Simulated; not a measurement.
# AlP monolayer under uniaxial strain along a, the zigzag direction, with the width clamped, part 2 of 2

Wanted: the shifts of the zone-centre modes of AlP monolayer with strain.

DFT PBE, scalar-relativistic, plane waves, PAW; PAW set soft_1.

So far: The structure; Bringing the structure to rest.

## Step 3: Tight relaxation

Phonons need small forces and stress, so the relaxation is finished with tight tolerances on 9×9×1 k points.

Input file input.yaml:

```yaml
crystal:
  lattice:
    - [3.9392679771, 0.0, 0.0]
    - [-1.9696339886, 3.4115061405, 0.0]
    - [0.0, 0.0, 24.4]
  atoms:
    - { symbol: Al, position: [0.3333333333, 0.6666666667, 0.4098436716] }
    - { symbol: P, position: [0.6666666667, 0.3333333333, 0.4098284596] }
  periodic: [true, true, false]
kpoints:
  mp_grid: { grid: [9, 9, 1] }
hamiltonian:
  xc: pbe
  pseudopotentials: { kind: paw, paw: { folder: soft_1 } }
scf:
  occupations: { method: fixed }
output:
  forces: true
  stress: true
  eigenvalues: true
  write_density: true
  write_potential: true
  elf: true
  volumetric_format: npy
relax:
  adjacent_minimum: "off"
  f_tol: 0.001
  max_steps: 60
  cell: { stress_2d_tol: 0.002 }
```

Started as:

```console
$ dft run input.yaml --threads 4 --pin off --max-ram 16384MiB --backend cpu --events-out ev --progress --plain --runs-dir out
```

Numbers of over 12 decimals in the logs are rounded to 6 here.

What it wrote:

```text
[...]
Crystal: 2 atoms, lattice volume = 327.908 Å³
Basis set: ecut = 420 eV, 6513 PW (Γ), exchange–correlation on 54×54×360 points (8 copies of the dense FFT grid, shifted against one another)
Bands: 8, of which v1, the nominal top of the filled ones, is band 4 counted from 1 (3 counted from 0)
Symmetry: 12 space group operations
[...]
° read free of the cell's end (the report's vacuum.weakly_bound_levels)
--- Relaxed structure (2 steps of the walk, 2 accepted, 1 SCFs on fresh bases) ---
[...]
cell:  # Å, volume = 327.8957 Å³
    - [3.939196, 2.8866979772986864e-11, 0.0]
    - [-1.969598, 3.411444, 0.0]
    - [0.0, 0.0, 24.4]
  atoms:
    - { symbol: Al, position: [0.333333, 0.666667, 0.409836] }
    - { symbol: P, position: [0.666667, 0.333333, 0.409836] }
[key lines of the parts left out:]
SCF converged after 10 iterations
Free energy (F): -1293.397941 eV
Fermi energy:    -5.350941 eV
P = ½ c Tr σ = -0.0014 N/m
```

Run time: 3.9 s. Hardware: 4 threads of Arm Neoverse V2, shared host; peak memory 0.5 GiB.

Little changed from the start: no atom moved by 0.005 Å and no cell edge by 0.1 %.

Numbers from this step:

| Property | Result |
| --- | --- |
| gap on the k-mesh | 2.319 eV |

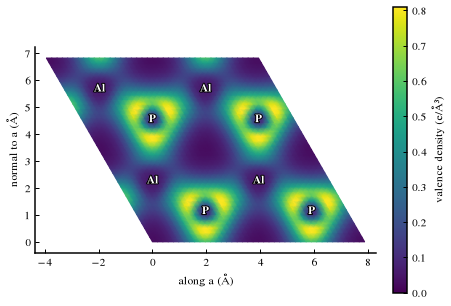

Valence density in the ab plane at fractional z = 0.410, with atoms of Al and P within 0.2 Å of it. It is the smooth field of the valence electrons, not physical close to the nuclei.

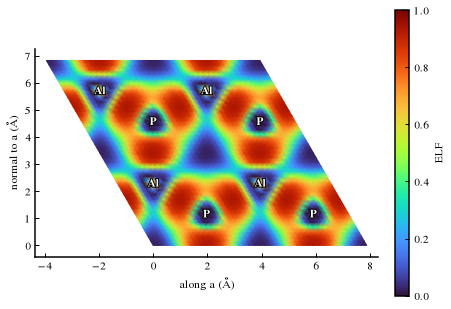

ELF in the ab plane at fractional z = 0.410, with atoms of Al and P within 0.2 Å of it. It is the smooth field of the valence electrons, not physical close to the nuclei.

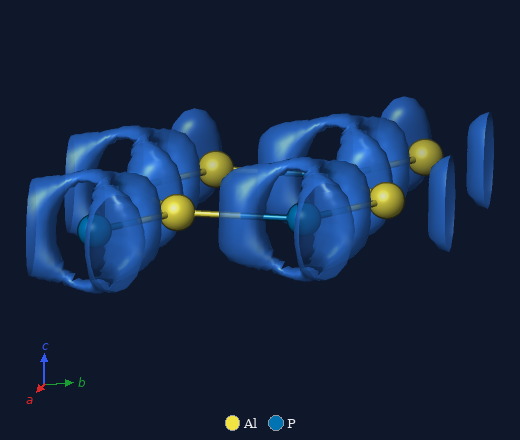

Surface of ELF = 0.85. 2×2×1 cells are drawn.

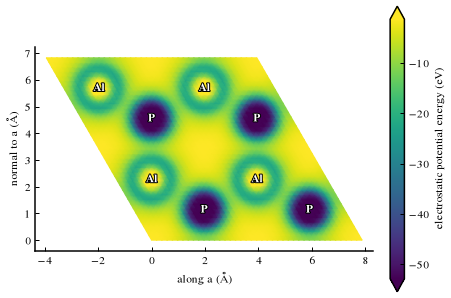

Electrostatic potential energy in the ab plane at fractional z = 0.410, with atoms of Al and P within 0.2 Å of it. With pseudopotentials it is smooth inside the atoms' cores, unlike the true potential.

The forces vanish by symmetry, within the tolerances set. Within 0.01 Å the structure now has space group P-6m2, not the P3m1 of the start.

## Step 4: Modes at rest

Phonons follow from the second derivative of the energy, found here by linear response.

The modes at rest are the reference of the series.

input.yaml, the sections that differ from step 3:

```yaml
crystal:
  lattice:
    - [3.9391964368, 0.0, 0.0]
    - [-1.9695982184, 3.4114441847, 0.0]
    - [0.0, 0.0, 24.4]
  atoms:
    - { symbol: Al, position: [0.3333333333, 0.6666666667, 0.4098360656] }
    - { symbol: P, position: [0.6666666667, 0.3333333333, 0.4098360656] }
  periodic: [true, true, false]
output:
  eigenvalues: true
phonons:
  method: dfpt
# kpoints, hamiltonian, scf: as in step 3
# relax: removed
```

What it wrote:

```text
Warning: crystal.symmetry: narrowed to the stabiliser of the run's FFT grids — unitary ops 12 → 6. A phonons.method: dfpt run fills in the rows of the dynamical matrix that it does not solve by its symmetry operations, which is exact only for operations that map its FFT grids onto themselves: filled in by any other, the frequencies could depend on the order in which like atoms are typed, or, by more than the grids' own error, on where the crystal sits among the grids' points. Excluded: 6 operations. The run can therefore solve more perturbations, solve them on more k-points, or both, and cost more. [rest of the remark cut]
[...]
Crystal: 2 atoms, lattice volume = 327.896 Å³
Basis set: ecut = 420 eV, 6513 PW (Γ), exchange–correlation on 54×54×360 points (8 copies of the dense FFT grid, shifted against one another)
Bands: 8, of which v1, the nominal top of the filled ones, is band 4 counted from 1 (3 counted from 0)
Symmetry: 12 space group operations
k-points: 25 of 81 (irreducible under 2 space group operations, time reversal used)
[...]
SCF iter   1: F=—  HF=-1294.065130 eV  |F-HF|=—  |Δ(HF+E_count)|=         —  Δρ=1.91e-2  dr2=2.22e0  ethr=3.10e-3  ⟨swp⟩=7.8  Hψ=1860  notcnv=0  defer=47
[...]
SCF iter   9: F=-1293.397941 eV  HF=-1293.397941 eV  |F-HF|=1.75e-11  |Δ(HF+E_count)|=  1.81e-10  Δρ=7.33e-8  dr2=3.17e-11  ethr=1.25e-12  ⟨swp⟩=19.0  Hψ=2829  notcnv=0
SCF 1 converged in 9 iterations: F = -1293.397941 eV  dr2 = 3.17e-11
[...]
DFPT response loops at Γ: preconditioner auto → none (the input reference at scf.mixing.eps_inf says where Resta's filter doesn't serve); β = 0.50; Broyden in place of MSR1
SCF converged after 9 iterations
Free energy (F): -1293.397941 eV
[...]
Internal energy: -1293.397941 eV  (E = F + TS)
E sigma→0 (E₀):  -1293.397941 eV
Fermi energy:    -5.350934 eV
[...]
--- Band table (eV; the first three rows and the last of 25) ---
[...]
° read free of the cell's end (the report's vacuum.weakly_bound_levels)
--- Phonons (Γ-DFPT): 4 representative perturbations + reference, on 25 of 81 k-points (Σ response iterations 13) ---
  ASR residual: 1.702e-4 → 0.000e0 eV/Å²; symmetrization residual: 4.117e-6 eV/Å²
  The last average, over the group as it would stand without the narrowing to the FFT grids, took up to 8.882e-15 eV/Å² of the zone centre's force constants
  ASR residual per site (eV/Å²): 6.58e-6 1.70e-4
  Γ frequencies (cm⁻¹): 0.00 0.00 0.00 54.95 523.84 523.84
  non-analytic LO–TO correction: not included (Born effective charges unavailable; polar crystals: no LO–TO splitting at Γ)
```

Elapsed: 7.2 s, on 4 threads; peak memory 0.72 GiB; 27 s of CPU time.

In the SCF lines HF is the Harris–Foulkes energy and dr2 the Hartree energy of the density residual, in eV; the loop may stop once dr2 is under the threshold and the program's other checks hold. Hψ counts applications of the Hamiltonian.

Numbers from this step:

```yaml
sum_rule_residual_before_enforcement: 1.70e-4 eV/Å²
point_group: -6m2
highest_optical_mode_at_the_zone_centre_no_lo_to_term: 523.8 cm⁻¹
lowest_optical_zone_centre_mode: 54.95 cm⁻¹
```

Without the LO-TO term. Patterns of degenerate modes are one choice out of their space. Modes at Γ, with each element's share of the kinetic energy:

| mode | frequency (cm⁻¹) | symmetry | Al % | P % |
| --- | --- | --- | --- | --- |
| 1 | 0.0 | acoustic | 47 | 53 |
| 2 | 0.0 | acoustic | 47 | 53 |
| 3 | 0.0 | acoustic | 47 | 53 |
| 4 | 55.0 | A2'' | 53 | 47 |
| 5 | 523.8 | E' | 53 | 47 |
| 6 | 523.8 | E' | 53 | 47 |

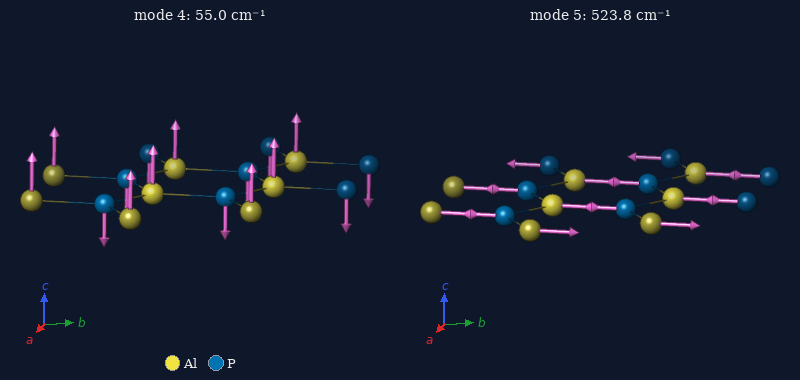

Displacement patterns of modes 4 and 5 at Γ; arrows are exaggerated. 2×2×1 cells are drawn. Some periodic images of atoms are drawn too.

Before it was imposed, the acoustic sum rule was missed by 1.7e-4 eV/Å². Small misses are needed for a sound result but don't prove that mesh and cutoff are converged. The lowest optical mode is real, 55.0 cm⁻¹.

## Step 5: Relaxation of a member: uniaxial strain of +5 % along a, the zigzag direction, with the width clamped

The cell takes a uniaxial strain of +5 % along a, the zigzag direction, with the width clamped. The cell is held, and the atoms relax in it.

input.yaml, the sections that differ from step 4:

```yaml
crystal:
  lattice:
    - [4.1361562588, 0.0, 0.0]
    - [-2.0680781294, 3.4114441847, 0.0]
    - [0.0, 0.0, 24.4]
  atoms:
    - { symbol: Al, position: [0.3312581638, 0.6625163276, 0.4098360656] }
    - { symbol: P, position: [0.6687418362, 0.3374836724, 0.4098360656] }
  periodic: [true, true, false]
output:
  forces: true
  stress: true
  eigenvalues: true
relax:
  adjacent_minimum: "off"
  f_tol: 0.001
  max_steps: 60
# kpoints, hamiltonian, scf: as in step 4
# phonons: removed
```

What it wrote:

```text
[...]
--- Relaxed structure (4 steps of the walk, 4 accepted, 0 SCFs on fresh bases) ---
  F+E_penalty+E_count = -1293.32593329 eV   max|allowed force component| = 9.077e-5 eV/Å
  cell:  # Å, volume = 344.2905 Å³
    - [4.1361562588, 0.0, 0.0]
    - [-2.0680781294, 3.4114441847, 0.0]
    - [0.0, 0.0, 24.4]
  atoms:
    - { symbol: Al, position: [0.330826, 0.661653, 0.4098360656] }
    - { symbol: P, position: [0.669174, 0.338347, 0.4098360656] }
[key lines of the parts left out:]
SCF converged after 2 iterations
Free energy (F): -1293.325933 eV
Fermi energy:    -5.334671 eV
P = ½ c Tr σ = -2.3592 N/m
```

The job ended after 7.6 s (4 threads; peak memory 0.57 GiB).

No atom moved by 0.005 Å in the relaxation.

This step gave:

| Quantity | Value |
| --- | --- |
| gap on the k-mesh | 1.707 eV |
| area per atom | 7.055 Å² |

The largest force component left is 0.094 meV/Å.

## Step 6: Modes of this member: uniaxial strain of +5 % along a, the zigzag direction, with the width clamped

The zone-centre modes follow for uniaxial strain of +5 % along a, the zigzag direction, with the width clamped.

input.yaml, the sections that differ from step 5:

```yaml
crystal:
  lattice:
    - [4.1361562588, 0.0, 0.0]
    - [-2.0680781294, 3.4114441847, 0.0]
    - [0.0, 0.0, 24.4]
  atoms:
    - { symbol: Al, position: [0.3308263151, 0.6616526303, 0.4098360656] }
    - { symbol: P, position: [0.6691736849, 0.3383473697, 0.4098360656] }
  periodic: [true, true, false]
output:
  eigenvalues: true
phonons:
  method: dfpt
# kpoints, hamiltonian, scf: as in step 5
# relax: removed
```

What it wrote:

```text
[...]
Crystal: 2 atoms, lattice volume = 344.290 Å³
Basis set: ecut = 420 eV, 6737 PW (Γ), exchange–correlation on 60×60×360 points (8 copies of the dense FFT grid, shifted against one another)
Bands: 8, of which v1, the nominal top of the filled ones, is band 4 counted from 1 (3 counted from 0)
Symmetry: 4 space group operations
k-points: 25 of 81 (irreducible under 2 space group operations, time reversal used)
[...]
SCF iter   1: F=—  HF=-1293.954608 eV  |F-HF|=—  |Δ(HF+E_count)|=         —  Δρ=1.81e-2  dr2=2.18e0  ethr=3.10e-3  ⟨swp⟩=7.4  Hψ=1877  notcnv=0  defer=48
[...]
SCF iter  10: F=-1293.325933 eV  HF=-1293.325933 eV  |F-HF|=4.55e-13  |Δ(HF+E_count)|=  2.14e-11  Δρ=1.53e-8  dr2=1.41e-12  ethr=1.25e-12  ⟨swp⟩=8.1  Hψ=971  notcnv=0
SCF 1 converged in 10 iterations: F = -1293.325933 eV  dr2 = 1.41e-12
[...]
SCF converged after 10 iterations
Free energy (F): -1293.325933 eV
[...]
Internal energy: -1293.325933 eV  (E = F + TS)
E sigma→0 (E₀):  -1293.325933 eV
Fermi energy:    -5.334663 eV
[...]
--- Band table (eV; the first three rows and the last of 25) ---
[...]
° read free of the cell's end (the report's vacuum.weakly_bound_levels)
[...]
ASR residual: 3.767e-5 → 0.000e0 eV/Å²; symmetrization residual: 3.226e-6 eV/Å²
[...]
ASR residual per site (eV/Å²): 3.25e-6 3.77e-5
  Γ frequencies (cm⁻¹): 0.00 0.00 0.00 98.14 461.14 477.43
[...]
```

Elapsed: 9.6 s, on 4 threads; peak memory 0.79 GiB.

Numbers from this step:

- sum-rule residual before enforcement: 3.77e-5 eV/Å²
- point group: mm2
- highest optical mode at the zone centre (no LO-TO term): 477.4 cm⁻¹
- lowest optical zone-centre mode: 98.14 cm⁻¹

Without the LO-TO term. Patterns of degenerate modes are one choice out of their space. Modes at Γ, with each element's share of the kinetic energy:

| mode | frequency (cm⁻¹) | symmetry | Al % | P % |
| --- | --- | --- | --- | --- |
| 1 | 0.0 | acoustic | 47 | 53 |
| 2 | 0.0 | acoustic | 47 | 53 |
| 3 | 0.0 | acoustic | 47 | 53 |
| 4 | 98.1 | B1 | 53 | 47 |
| 5 | 461.1 | B2 | 53 | 47 |
| 6 | 477.4 | A1 | 53 | 47 |

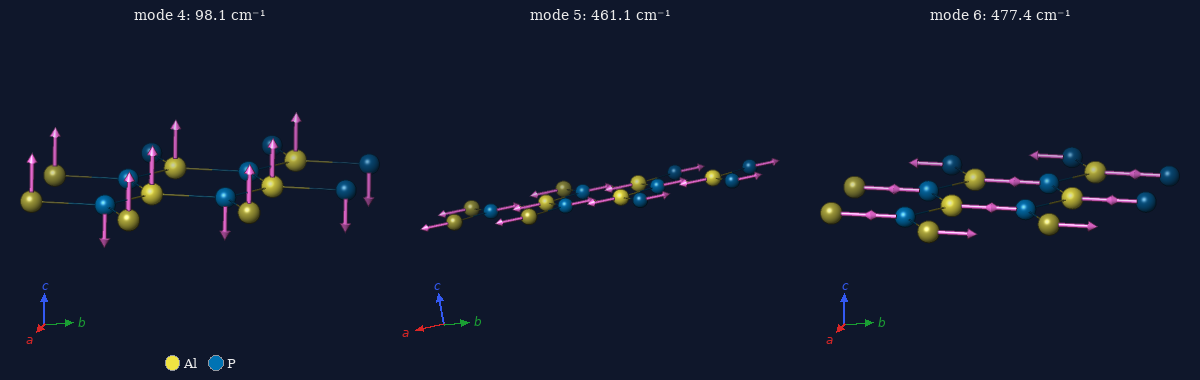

Displacement patterns of modes 4, 5 and 6 at Γ; arrows are exaggerated. 2×2×1 cells are drawn. Some periodic images of atoms are drawn too.

The lowest optical mode is real, 98.1 cm⁻¹, and the highest lies at 477.4 cm⁻¹.

Between step 4 and this run (strain 5 %) the value for the highest optical mode at the zone centre (no LO-TO term) moves from 524 cm⁻¹ to 477 cm⁻¹ (-9 %).

## Step 7: A member of the series: uniaxial strain of -3 % along a, the zigzag direction, with the width clamped

The cell takes a uniaxial strain of -3 % along a, the zigzag direction, with the width clamped. The cell is held, and the atoms relax in it.

input.yaml, the sections that differ from step 6:

```yaml
crystal:
  lattice:
    - [3.8210205436, 0.0, 0.0]
    - [-1.9105102718, 3.4114441847, 0.0]
    - [0.0, 0.0, 24.4]
  atoms:
    - { symbol: Al, position: [0.3345600682, 0.6691201363, 0.4098360656] }
    - { symbol: P, position: [0.6654399318, 0.3308798637, 0.4098360656] }
  periodic: [true, true, false]
output:
  forces: true
  stress: true
  eigenvalues: true
relax:
  adjacent_minimum: "off"
  f_tol: 0.001
  max_steps: 60
# kpoints, hamiltonian, scf: as in step 6
# phonons: removed
```

What it wrote:

```text
[...]
Crystal: 2 atoms, lattice volume = 318.059 Å³
Basis set: ecut = 420 eV, 6253 PW (Γ), exchange–correlation on 54×54×360 points (8 copies of the dense FFT grid, shifted against one another)
Bands: 8, of which v1, the nominal top of the filled ones, is band 4 counted from 1 (3 counted from 0)
Symmetry: 4 space group operations
[...]
--- Relaxed structure (4 steps of the walk, 4 accepted, 0 SCFs on fresh bases) ---
  F+E_penalty+E_count = -1293.36890075 eV   max|allowed force component| = 4.052e-4 eV/Å
  cell:  # Å, volume = 318.0588 Å³
    - [3.8210205436, 0.0, 0.0]
    - [-1.9105102718, 3.4114441847, 0.0]
    - [0.0, 0.0, 24.4]
  atoms:
    - { symbol: Al, position: [0.335213, 0.670425, 0.4098360656] }
    - { symbol: P, position: [0.664787, 0.329575, 0.4098360656] }
[key lines of the parts left out:]
SCF converged after 4 iterations
Free energy (F): -1293.368901 eV
Fermi energy:    -5.356655 eV
P = ½ c Tr σ = 1.7715 N/m
```

Wall time 7.8 s (4 threads); peak memory 0.54 GiB; 30 s of CPU time.

Relaxation path:

| step | energy less that of the first step (eV) | largest force component (eV/Å) |
| --- | --- | --- |
| 1 | 0.0000 | 0.1453 |
| 2 | -0.0006 | 0.0543 |
| 3 | -0.0006 | 0.0004 |
| 4 | -0.0006 | 0.0004 |

The run keeps the 4 symmetry operations that it works with, so distortions that break them were not tested.

This step gave:

```
gap on the k-mesh : 2.350 eV
area per atom     : 6.518 Å²
```

The largest force component left is 0.41 meV/Å.

## Step 8: Zone-centre modes of the member: uniaxial strain of -3 % along a, the zigzag direction, with the width clamped

The zone-centre modes follow for uniaxial strain of -3 % along a, the zigzag direction, with the width clamped.

input.yaml, the sections that differ from step 7:

```yaml
crystal:
  lattice:
    - [3.8210205436, 0.0, 0.0]
    - [-1.9105102718, 3.4114441847, 0.0]
    - [0.0, 0.0, 24.4]
  atoms:
    - { symbol: Al, position: [0.3352125672, 0.6704251343, 0.4098360656] }
    - { symbol: P, position: [0.6647874328, 0.3295748657, 0.4098360656] }
  periodic: [true, true, false]
output:
  eigenvalues: true
phonons:
  method: dfpt
# kpoints, hamiltonian, scf: as in step 7
# relax: removed
```

What it wrote:

```text
[...]
Crystal: 2 atoms, lattice volume = 318.059 Å³
Basis set: ecut = 420 eV, 6253 PW (Γ), exchange–correlation on 54×54×360 points (8 copies of the dense FFT grid, shifted against one another)
Bands: 8, of which v1, the nominal top of the filled ones, is band 4 counted from 1 (3 counted from 0)
Symmetry: 4 space group operations
k-points: 25 of 81 (irreducible under 2 space group operations, time reversal used)
[...]
E sigma→0 (E₀):  -1293.368901 eV
Fermi energy:    -5.356650 eV
[...]
--- Band table (eV; the first three rows and the last of 25) ---
[...]
° read free of the cell's end (the report's vacuum.weakly_bound_levels)
[...]
ASR residual: 1.658e-4 → 0.000e0 eV/Å²; symmetrization residual: 2.667e-6 eV/Å²
[...]
ASR residual per site (eV/Å²): 5.34e-5 1.66e-4
  Γ frequencies (cm⁻¹): -55.82 0.00 0.00 0.00 556.28 558.40
[...]
[key lines of the parts left out:]
SCF converged after 9 iterations
Free energy (F): -1293.368901 eV
```

The job ended after 9 s (4 threads; peak memory 0.71 GiB).

Numbers from this step:

| Quantity | Value |
| --- | --- |
| sum-rule residual before enforcement | 1.66e-4 eV/Å² |
| highest optical mode at the zone centre (no LO-TO term) | 558.4 cm⁻¹ |
| lowest optical zone-centre mode | -55.82 cm⁻¹ |

Without the LO-TO term. Patterns of degenerate modes are one choice out of their space. The modes at Γ (shares of kinetic energy by element, %) (negative means imaginary):

| mode | frequency (cm⁻¹) | symmetry | Al % | P % |
| --- | --- | --- | --- | --- |
| 1 | -55.8 | B1 | 53 | 47 |
| 2 | 0.0 | acoustic | 47 | 53 |
| 3 | 0.0 | acoustic | 47 | 53 |
| 4 | 0.0 | acoustic | 47 | 53 |
| 5 | 556.3 | B2 | 53 | 47 |
| 6 | 558.4 | A1 | 53 | 47 |

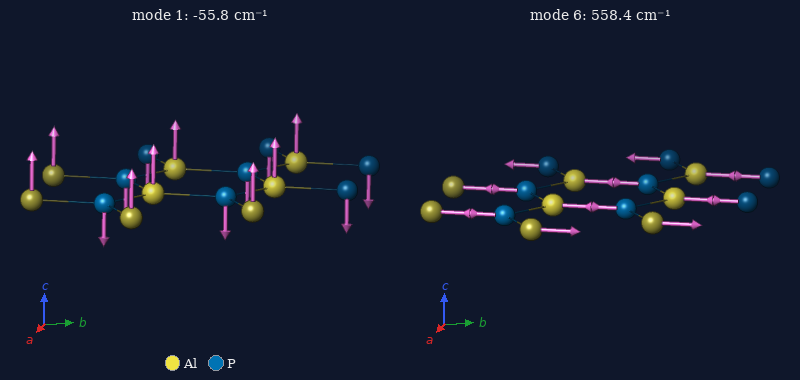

Displacement patterns of modes 1 and 6 at Γ; arrows are exaggerated. 2×2×1 cells are drawn. Some periodic images of atoms are drawn too.

The lowest optical mode is imaginary, 55.8i cm⁻¹, so the energy falls along it, and the highest lies at 558.4 cm⁻¹.

Between step 4 and this run (strain -3 %) the value for the highest optical mode at the zone centre (no LO-TO term) moves from 524 cm⁻¹ to 558 cm⁻¹ (+7 %).

## Step 9: All members side by side

The members are set side by side, also those not shown above.

Energies are extrapolated to zero smearing, and E0 is that at rest; imaginary frequencies occur in the series; the cell is clamped and the atoms are relaxed. State of the crystal along the series:

| strain (%) | E - E0 (meV/atom) | gap on mesh (eV) |
| --- | --- | --- |
| -3 | 14.52 | 2.35 |
| -2 | 6.365 | 2.354 |
| -1 | 1.567 | 2.357 |
| 0 | 0 | 2.319 |
| 1 | 1.535 | 2.204 |
| 2 | 6.039 | 2.084 |
| 3 | 13.38 | 1.96 |
| 4 | 23.41 | 1.834 |
| 5 | 36 | 1.707 |

Optical modes are counted from below at rest and tracked from member to member by their patterns, and modes that stay within 0.3 cm⁻¹ of each other stand once; labels, where given, are those at rest, then, where named, those of the strained cell; imaginary frequencies occur in the series; the cell is clamped and the atoms are relaxed. Optical modes along the series:

| strain (%) | optical mode 1 A2'' (cm⁻¹) | optical mode 2 E' single part (cm⁻¹) | optical mode 3 E' to A1 single part (cm⁻¹) |
| --- | --- | --- | --- |
| -3 | -55.82 | 556.3 | 558.4 |
| -2 | -29.85 | 546 | 546.4 |
| -1 | 33.98 | 535.1 | 534.8 |
| 0 | 54.95 | 523.8 | 523.8 |
| 1 | 68.57 | 512.1 | 513.4 |
| 2 | 78.76 | 499.9 | 503.6 |
| 3 | 86.74 | 487.3 | 494.3 |
| 4 | 93.09 | 474.4 | 485.6 |
| 5 | 98.14 | 461.1 | 477.4 |

Value and slope at zero strain of a cubic (a lower polynomial where under five rows exist) through the rows within 2 % of rest. Slopes at rest:

| mode | frequency (cm⁻¹) | shift per percent of strain (cm⁻¹) |
| --- | --- | --- |
| optical mode 2 E' single part | 523.8 | -11.53 |
| optical mode 3 E' to A1 single part | 523.8 | -10.7 |

## Step 10: Summary of results

```yaml
members: 9
highest_optical_mode_at_the_zone_centre_no_lo_to_term_at_rest: 523.8 cm⁻¹
optical_mode_2_e_single_part_shift_per_percent: -11.53 cm⁻¹
optical_mode_3_e_to_a1_single_part_shift_per_percent: -10.70 cm⁻¹
```

The strain lowers the symmetry: the level at 523.8 cm⁻¹ splits, into 461.1 and 477.4 cm⁻¹ at +5 %. The fastest shift in the table of slopes is -11.5 cm⁻¹ for each percent (optical mode 2 E' single part). The width is clamped, so the contraction across the strain that a free sheet shows is left out. A mode is imaginary at strain (%) -3 and -2, where this structure is not a minimum. These are harmonic frequencies at zero temperature: anharmonic shifts, linewidths and thermal expansion are left out. The starting cell was built on a prototype and not taken from a measurement. Only the zone centre was solved, so an instability at another wavevector cannot show here. In a sheet the LO-TO splitting vanishes at the zone centre, so no such term is missing here.

[Logs are printed without paths, hosts, clocks, repeated set-up lines and the standing remarks that a program may print on its own settings, such as how far it seeks lower states.]

[Hosts, paths, dates, database ids (printed as entryN), source tags and the programs' standing remarks are cut or masked in the printed files.]
